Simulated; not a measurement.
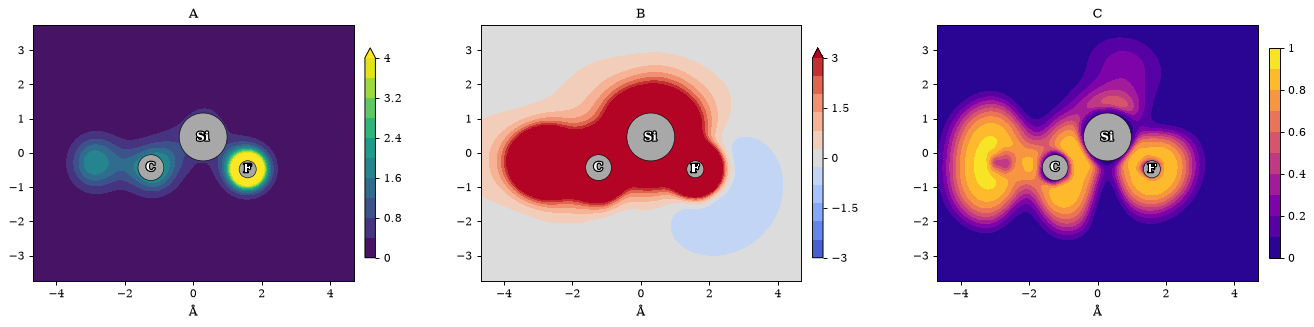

CCl₂FSi (SMILES F[Si](Cl)[C]Cl) (doublet): 3 fields on the plane of atoms C1, Si5 and F4, with unlabelled colour scales. Grey discs cover the atomic cores.

Geometry: B3LYP/6-31G*; ⟨S²⟩ = 1.08, above the pure value of 0.75.

Computed with isolated molecule in a Gaussian basis; Kohn-Sham density functional theory, functional PBE0.

```yaml
atoms:
  - { symbol: C, position_ang: [0.6827, -0.8285, 0.8322] }
  - { symbol: Cl, position_ang: [0.6495, 2.3405, -0.0187] }
  - { symbol: Cl, position_ang: [1.1659, -1.4878, 2.2880] }
  - { symbol: F, position_ang: [-1.0187, 0.1939, -1.1809] }
  - { symbol: Si, position_ang: [-0.2912, 0.5135, 0.2158] }
```

### Match the panels to the quantities (electron density, electron localisation function and electrostatic potential).

Panel A: electron density. Panel B: electrostatic potential (strongly positive close to the atoms, with negative regions outside electron-rich atoms). Panel C: electron localisation function. From the grid: Si–F (1.61 Å): ρ is about 1.2 e/Å³ halfway; the ELF peaks at about 0.85 in the valence shell of F, 0.6 Å from its nucleus, and is about 0.55 at the midpoint. C–Si (1.77 Å): ρ is about 1 e/Å³ halfway; the ELF peaks at about 0.90 between the atoms: a covalent bond.

Timing: the run behind this (5 atoms in its input) took 80 s on one thread of Intel Xeon at 2.5 GHz (Skylake/Cascade Lake). The command was `dft run input.yaml --threads 1 --pin off --max-ram 2610MiB --events-out events.jsonl --progress --plain --runs-dir runs`. The host was shared with other jobs. The program was a development build.
